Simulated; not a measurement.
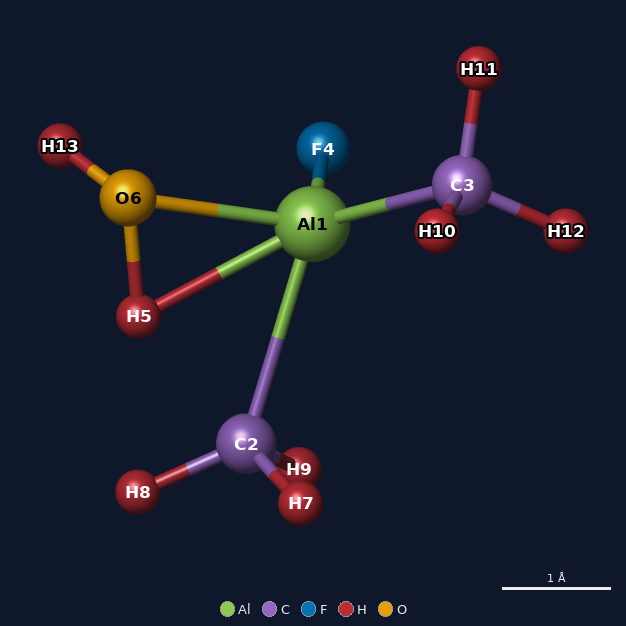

Simulated data, not a measurement (program: the program).

Orthographic view with a scale bar. Geometry: start.

Write Cartesian coordinates in Å in the frame of the picture: x to the right, y up, z towards the viewer, origin at the mean of the atomic positions.

```xyz
13
C2H8AlFO
Al   0.12   0.53  -0.32
C   -0.49  -1.51  -0.50
C    1.51   0.89   0.98
F    0.23   1.23  -1.85
H   -1.49  -0.33  -0.12
O   -1.59   0.78   0.18
H    0.01  -2.06   0.31
H   -1.50  -1.96  -0.59
H    0.00  -1.75  -1.45
H    1.28   0.47   1.97
H    1.67   1.98   1.11
H    2.48   0.47   0.65
H   -2.22   1.26  -0.37
```

Run time: the PBE0-D4/def2-SVP run behind this (13 atoms in its input) took 53 s of wall time on 8 threads of Arm Neoverse V1. The host was shared, so the time is rough. The program was a development build.
